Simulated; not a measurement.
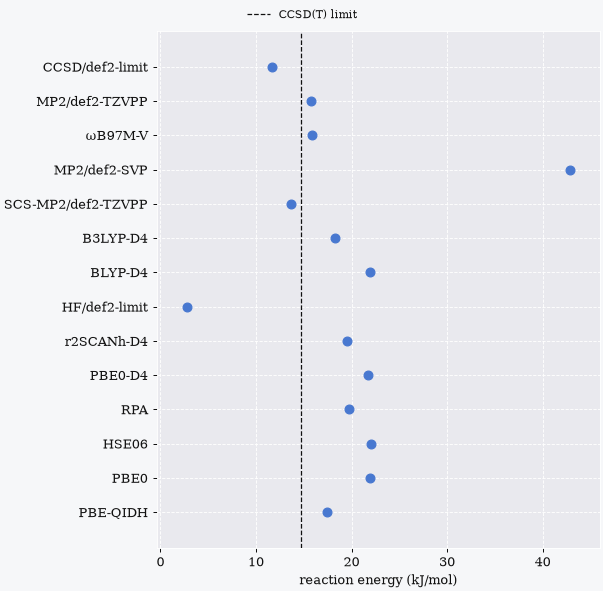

Electronic reaction energy of CH₆BClSi (CB([SiH3])Cl) → CH₆BClSi (B[SiH](C)Cl) (SMILES in brackets) at several levels (functionals in def2-TZVPP unless a basis is named), isolated molecules at PBE0-D4 triple-zeta geometries, minima by their frequencies, no zero-point or thermal terms. The line is frozen-core CCSD(T) at the basis limit (MP2 extrapolated from triple and quadruple zeta, plus CCSD(T) less MP2 in a smaller set). RPA and PBE-QIDH hold a correlation term that converges slowly with the basis, so part of the distance to the limit is basis error. No dispersion term is added to HSE06, PBE0 and PBE-QIDH. The distance of MP2/def2-TZVPP, MP2/def2-SVP and SCS-MP2/def2-TZVPP to the limit includes basis error. The limit lies 4.2 kJ/mol from CCSD(T)/def2-TZVPP, so the line itself is uncertain by a part of that.

Which level comes closest to the line (CCSD(T) limit), and which misses most?

Closest SCS-MP2/def2-TZVPP (13.6 kJ/mol) and MP2/def2-TZVPP (15.8 kJ/mol), against 14.7 kJ/mol; farthest MP2/def2-SVP (42.8 kJ/mol).

Give the values.

```tsv
level	kJ/mol	less CCSD(T) limit
CCSD/def2-limit	11.7	−3.0
MP2/def2-TZVPP	15.8	1.1
ωB97M-V	15.9	1.2
MP2/def2-SVP	42.8	28.1
SCS-MP2/def2-TZVPP	13.6	−1.1
B3LYP-D4	18.2	3.5
BLYP-D4	21.9	7.2
HF/def2-limit	2.8	−11.9
r2SCANh-D4	19.5	4.8
PBE0-D4	21.7	7.0
RPA	19.7	5.0
HSE06	22.0	7.3
PBE0	22.0	7.3
PBE-QIDH	17.5	2.7
CCSD(T) limit	14.7	0.0
```
